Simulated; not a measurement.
**Run report: GdPd₃, density-of-states calculation (part 1 of 2)**

- system: GdPd₃ (4 atoms in the cell)
- method: DFT PBEsol+U by linear response, scalar-relativistic, plane waves, PAW, spin-polarised

It belongs to a series of runs on one base structure; here: U by linear-response. Figures and captions count atoms from 1; the log counts them from 0 in places.

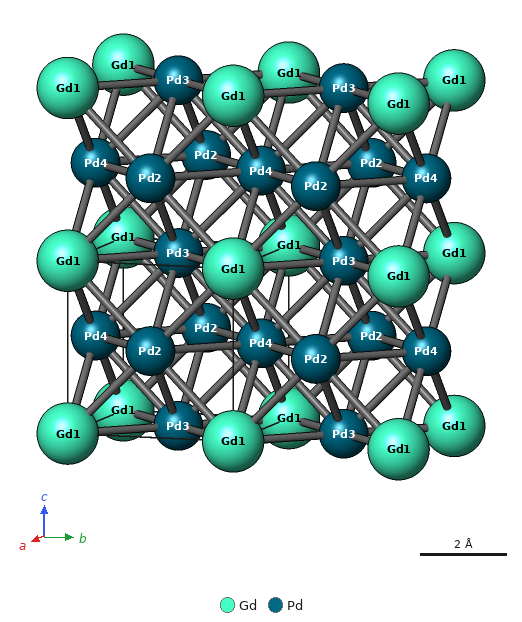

Figure 1. The input geometry (ball-and-stick view of the cell of the calculation, repeated 1 × 2 × 2, seen slightly off an axis; atoms are numbered from 1 in the order of the input).

## Results in brief

| quantity | value |
| --- | --- |
| outcome | converged |
| space group (tolerance 0.01 Å) | Pm-3m (221) |
| electrons treated | 72 |
| free energy | −29951.0994 eV |
| Fermi energy | 18.658 eV |
| gap on the k-point mesh | none (metallic) |
| net moment of the cell | 7.29 μB |
| integrated absolute moment | 7.36 μB |
| pressure | −0.18 GPa |
| largest force (length of the vector) | under 0.001 eV/Å |
| hardware | 4 threads of Intel Xeon @ 2.90GHz (Ice Lake), 16 GiB of memory available, shared host |
| wall time | 29 s (CPU time 1.8 min) |
| peak memory | 0.89 GiB |

## Remarks

Warnings of the run: the SCF threshold is looser than advised for the printed stress. DFT+U on an f shell has many self-consistent states, and spin–orbit coupling is left out here.

## The input
```yaml
crystal:
  lattice:
    - [4.0799977573, 0.0, 0.0]
    - [0.0, 4.0799977573, 0.0]
    - [0.0, 0.0, 4.0799977573]
  atoms:
    - { symbol: Gd, position: [0.0, 0.0, 0.0], spin: 7.0 }
    - { symbol: Pd, position: [0.0, 0.5, 0.5] }
    - { symbol: Pd, position: [0.5, 0.5, 0.0] }
    - { symbol: Pd, position: [0.5, 0.0, 0.5] }
basis:
  ecutwfc: 420
  ecutrho_ratio: 4
kpoints:
  mp_grid: { grid: [6, 6, 6] }
hamiltonian:
  xc: pbesol
  hubbard:
    sites: [{ species: Gd, l: f, u_eff: linear-response, starting_u: 6.0 }]
    lr: { qmesh: [2, 2, 2] }
scf:
  occupations: { method: gaussian, width: 0.05 }
output:
  forces: true
  stress: true
  eigenvalues: true
  populations: true
  hubbard: { sites: [{ species: Gd, l: f }] }
  dos: { projected: true, de: 0.02 }
  write_density: true
  write_potential: true
  elf: true
  volumetric_format: npy
magnetization:
  spin_polarized: true
checkpoint:
  read: start.run
  write: ck
  compress: false
  write_wavefunctions: false
  write_every: 100000
```

Launched with:
```bash
dft run input.yaml --threads 4 --pin off --max-ram 6144MiB --backend cpu --events-out ev --progress --plain --runs-dir out
```

## The program's output
```
Warning: output.stress: scf.convergence.dr2_threshold = 1e-7 eV (the SCF's general default) is looser than the 4e-10 eV advised for a printed stress (1e-10 eV for each atom of the cell: 4). What an SCF threshold leaves in a stress goes as its square root, and in the free energy as the threshold itself, and one threshold admits the most on a small cell: of the crystals measured, under no hybrid functional and no lock of the moments, on runs that ended without the residual-converged pass, on stresses that held no estimate of that error, the worst erred by over 100 MPa in a component at 1e-7 eV an atom and by under 5 at 1e-10. Set scf.convergence.dr2_threshold to 4e-10 eV or tighter. The threshold is an SCF's pass mark: one that does not reach it within its budget of iterations ends unconverged, or closes short of it on a stop that the run arms, and scf.convergence.dr2_threshold's page says what that costs each kind of run
Warning: checkpoint.read: hamiltonian.xc differs: saved pbe, current pbesol; the SCF iterates under this deck's functional from the saved state
Warning: checkpoint.read: the saved state's DFT+U term is not this run's: `term`: saved at its own U and V, current at U and V computed by this input's settings. As far as this difference goes, the run starts from the state. It converges under its own deck, and can end on the saved state's solution where another lies lower in energy: compare its result with that of a run that reads no state
Gd: projections on atomic orbitals take those of the free atom [Kr 4d10] 4f7 5s2 5p6 5d1 6s2, of charge +0.00 (hamiltonian.pseudopotentials.projection_atoms); the dataset's partial waves leave at most 2.5e-4 of an orbital's norm unspanned inside its sphere
Pd: projections on atomic orbitals take those of the free atom [Ar 3d10] 4s2 4p6 4d10, of charge +0.00 (hamiltonian.pseudopotentials.projection_atoms); the dataset's partial waves leave at most 1.0e-5 of an orbital's norm unspanned inside its sphere
Engine: dft, x86_64-unknown-linux-gnu
Pseudopotentials: kind: paw
Pseudopotential: Gd, paw, valence charge 18, recommended cutoff 420 eV (normal), Gd.paw
Pseudopotential: Pd, paw, valence charge 18, recommended cutoff 420 eV (normal), Pd.paw
Functional definition: PBEsol
  exchange = pbesol_x
  correlation = pbesol_c
davidson cushion auto → off  (block headroom 8 ≥ Hubbard manifold empty extent 4; pin scf.eigensolver.cushion to override)
LR-U cycle 1: input U_eff = [6.000] eV
Crystal: 4 atoms, lattice volume = 67.917 Å³
Basis set: ecut = 420 eV, 1357 PW (Γ), exchange–correlation on 60×60×60 points (8 copies of the dense FFT grid, shifted against one another)
Bands: 48, of which v1, the nominal top of the filled ones, is band 36 counted from 1 (35 counted from 0)
Symmetry: 48 space group operations
Space group: Pm-3m (ITA 221), of the structure as read, at distance tolerance 4.1e-5 Å
Magnetic group: BNS 221.92 (UNI 1594), of the structure as read, at distance tolerance 4.1e-5 Å
k-points: 20 of 216
Non-local potential: Gd, projectors of the file, l = 0: 3, l = 1: 2, l = 2: 2, l = 3: 3
Non-local potential: Pd, projectors of the file, l = 0: 2, l = 1: 2, l = 2: 2, l = 3: 1
PAW form: soft (Blöchl's): semilocal exchange-correlation on the pseudo side does not see the compensation charge
PAW frozen core: Gd, regenerated for the run's functional, and the local potential with it (the file was generated under x = pbe(κ = 0.804, μ = 0.2195149727645171), c = pbe(β = 0.06672455060314922))
PAW frozen core: Pd, regenerated for the run's functional, and the local potential with it (the file was generated under x = pbe(κ = 0.804, μ = 0.2195149727645171), c = pbe(β = 0.06672455060314922))
PAW one-centre angular grid: Gd, 590 points (default); XC on 64 Gauss nodes
PAW one-centre angular grid: Pd, 590 points (default); XC on 64 Gauss nodes
Initial density: read from a saved state, or passed on in memory by an earlier SCF of this step, an earlier step, the calling program or the single point that the run made first
Starting moments: Σ|m| = 7 μB on 1 of 4 sites; this step starts from the density that it was given
Initial wavefunctions: pseudopotential atomic-orbital guess
Functional: x = pbesol(κ = 0.804, μ = 0.12345679012345678), c = pbesol(β = 0.046)
iter 1 solved again at ethr=2.48e-4 eV; its pass at ethr=1.00e-1 eV (dr2=1.79e-1 eV) is discarded
SCF iter   1: F=—  HF=-29951.068390 eV  |F-HF|=—  |Δ(HF+E_count)|=         —  Δρ=8.90e-3 (↑6.74e-3 ↓8.90e-3)  dr2=1.92e-1  dr2_m=3.66e-3  M=7.259 μB ∫|m|=7.323 μB  β_m=0.30  ethr=2.48e-4  ⟨swp⟩=5.4  Hψ=11313  notcnv=0
preconditioner: auto → Kerker (q_TF=auto, 2.755 Å⁻¹)  [metal: Δε(μ)=0.035 eV  Ē_g=10.300 eV  σ=0.050 eV  W_gap=0.38  n_scr=26 (ndim 8)  ℏωp=30.6 eV  f_vac=0.000  D(μ)=2.71/eV (n_scr^D=26)]
spin=Collinear: Kerker preconditioning applied to the charge; magnetization (m = ρ↑ − ρ↓) channel mixes plain (no charge-response kernel on spin).
SCF iter   2: F=—  HF=-29951.040942 eV  |F-HF|=—  |Δ(HF+E_count)|=   2.74e-2  Δρ=3.27e-3 (↑2.63e-3 ↓3.27e-3)  dr2=2.28e-2  dr2_m=1.54e-3  M=7.259 μB ∫|m|=7.345 μB  β_m=0.38  ethr=2.48e-4  ⟨swp⟩=2.0  Hψ=3827  notcnv=0
iter 3 solved again at ethr=8.11e-7 eV; its pass at ethr=3.17e-5 eV (dr2=5.84e-4 eV) is discarded
SCF iter   3: F=—  HF=-29951.039363 eV  |F-HF|=—  |Δ(HF+E_count)|=   1.58e-3  Δρ=1.20e-3 (↑1.20e-3 ↓1.09e-3)  dr2=5.61e-4  dr2_m=4.61e-4  M=7.275 μB ∫|m|=7.366 μB  β_m=0.62  ethr=8.11e-7  ⟨swp⟩=3.0  Hψ=7541  notcnv=0  defer=1
SCF iter   4: F=—  HF=-29951.040361 eV  |F-HF|=—  |Δ(HF+E_count)|=   9.98e-4  Δρ=5.16e-4 (↑5.16e-4 ↓3.77e-4)  dr2=3.93e-4  dr2_m=5.37e-5  M=7.298 μB ∫|m|=7.391 μB  β_m=0.62  ethr=7.79e-7  ⟨swp⟩=3.1  Hψ=4385  notcnv=0  defer=1
SCF iter   5: F=—  HF=-29951.040416 eV  |F-HF|=—  |Δ(HF+E_count)|=   5.42e-5  Δρ=2.19e-4 (↑2.19e-4 ↓8.82e-5)  dr2=3.44e-5  dr2_m=8.80e-6  M=7.304 μB ∫|m|=7.402 μB  β_m=0.81  ethr=5.46e-7  ⟨swp⟩=2.5  Hψ=3647  notcnv=0  defer=1
SCF iter   6: F=—  HF=-29951.040420 eV  |F-HF|=—  |Δ(HF+E_count)|=   4.16e-6  Δρ=6.36e-5 (↑3.98e-5 ↓6.36e-5)  dr2=7.26e-7  dr2_m=1.52e-6  M=7.302 μB ∫|m|=7.405 μB  β_m=0.83  ethr=4.78e-8  ⟨swp⟩=3.4  Hψ=3821  notcnv=0  defer=1
SCF iter   7: F=—  HF=-29951.040420 eV  |F-HF|=—  |Δ(HF+E_count)|=   6.16e-7  Δρ=2.67e-5 (↑1.52e-5 ↓2.67e-5)  dr2=1.24e-7  dr2_m=2.43e-7  M=7.301 μB ∫|m|=7.406 μB  β_m=0.92  ethr=1.01e-9  ⟨swp⟩=4.2  Hψ=4710  notcnv=0  defer=1
SCF iter   8: F=—  HF=-29951.040421 eV  |F-HF|=—  |Δ(HF+E_count)|=   2.46e-7  Δρ=5.60e-6 (↑5.02e-6 ↓5.60e-6)  dr2=3.52e-8  dr2_m=9.82e-9  M=7.301 μB ∫|m|=7.407 μB  β_m=0.95  ethr=1.72e-10  ⟨swp⟩=3.9  Hψ=4880  notcnv=0  defer=1
SCF iter   9: F=—  HF=-29951.040421 eV  |F-HF|=—  |Δ(HF+E_count)|=   4.95e-9  Δρ=1.85e-6 (↑9.81e-7 ↓1.85e-6)  dr2=1.62e-9  dr2_m=1.08e-9  M=7.300 μB ∫|m|=7.407 μB  β_m=0.98  ethr=4.89e-11  ⟨swp⟩=3.0  Hψ=3613  notcnv=0  defer=1
SCF iter  10: F=—  HF=-29951.040421 eV  |F-HF|=—  |Δ(HF+E_count)|=  3.17e-10  Δρ=5.84e-7 (↑5.84e-7 ↓5.70e-7)  dr2=1.27e-9  dr2_m=1.42e-11  M=7.300 μB ∫|m|=7.407 μB  β_m=0.99  ethr=2.26e-12  ⟨swp⟩=4.0  Hψ=4498  notcnv=0  defer=1
SCF iter  11: F=—  HF=-29951.040421 eV  |F-HF|=—  |Δ(HF+E_count)|=  1.31e-10  Δρ=1.32e-7 (↑1.32e-7 ↓6.81e-8)  dr2=1.36e-11  dr2_m=3.44e-12  M=7.300 μB ∫|m|=7.407 μB  β_m=0.99  ethr=1.77e-12  ⟨swp⟩=3.0  Hψ=3419  notcnv=0  defer=1
SCF iter  12: F=-29951.040421 eV  HF=-29951.040421 eV  |F-HF|=3.64e-12  |Δ(HF+E_count)|=    0.00e0  Δρ=4.93e-8 (↑4.93e-8 ↓4.27e-8)  dr2=8.38e-12  dr2_m=6.18e-14  M=7.300 μB ∫|m|=7.407 μB  ethr=1.32e-12 (applied; sched 1.00e-12)  ⟨swp⟩=2.2  Hψ=3371  notcnv=0
SCF 1 converged in 12 iterations: F = -29951.040421 eV  dr2 = 8.38e-12
  greatest PAW one-centre occupation: 0.999 electrons in one spin orbital (limit 2), on the Gd atom at site 0 (counted from 0), in its partial waves of l = 0
LR-U reference ψ shed before the perturbed-orbit SCFs — 0.04 GiB of wavefunction and exchange-operator storage released
NSCF: frozen V_eff on 20 k-points
NSCF: frozen V_eff on 80 k-points
DFPT response loops at q = (0, 0, -0.5) (fractional): preconditioner auto → Kerker (q_TF=auto, 2.755 Å⁻¹) (partly filled bands, converged f_vac=0.000); β = 1.00, the filter's whole step (`scf.mixing.beta` (0.30) is not read by the response loops under this deck's `scf.mixing.preconditioner`; to damp them name `kerker` or `kerker_dos`, under which they read `scf.mixing.beta`, and type it under 1.00, their step now; both keys bind the ground state too); Broyden in place of MSR1
NSCF: frozen V_eff on 80 k-points
DFPT response loops at q = (0, -0.5, -0.5) (fractional): mixed as the last ones told, above
NSCF: frozen V_eff on 20 k-points
DFPT response loops at q = (0, 0, 0) (fractional): mixed as the last ones told, above
NSCF: frozen V_eff on 40 k-points
DFPT response loops at q = (-0.5, -0.5, -0.5) (fractional): mixed as the last ones told, above
LR-U cycle 1: largest |computed − input| of the U and V asked for = 2.2574 eV
LR-U result after 1 cycle(s), on the 2×2×2 q mesh at shift [0, 0, 0]:
  orbit [0]: n₀ = 7.0397, χ₀ = -0.0135 eV⁻¹, χ = -0.0128 eV⁻¹, U = 3.743 eV (written back: yes)
  q = [0.0000, 0.0000, 0.0000], weight 0.1250: sites [0] shifted on 20 pairs of k-points with 48 bands, 6 passes, the loops' stops and last bands leave some 6.4e-7 eV⁻¹ in χ
  q = [0.0000, 0.0000, -0.5000], weight 0.3750: sites [0] shifted on 40 pairs of k-points with 48 bands, 6 passes, the loops' stops and last bands leave some 7.9e-7 eV⁻¹ in χ
  q = [0.0000, -0.5000, -0.5000], weight 0.3750: sites [0] shifted on 40 pairs of k-points with 48 bands, 6 passes, the loops' stops and last bands leave some 4.5e-7 eV⁻¹ in χ
  q = [-0.5000, -0.5000, -0.5000], weight 0.1250: sites [0] shifted on 20 pairs of k-points with 48 bands, 5 passes, the loops' stops and last bands leave some 8.2e-7 eV⁻¹ in χ
iter 1 solved again at ethr=3.15e-4 eV; its pass at ethr=3.10e-3 eV (dr2=2.27e-1 eV) is discarded
```
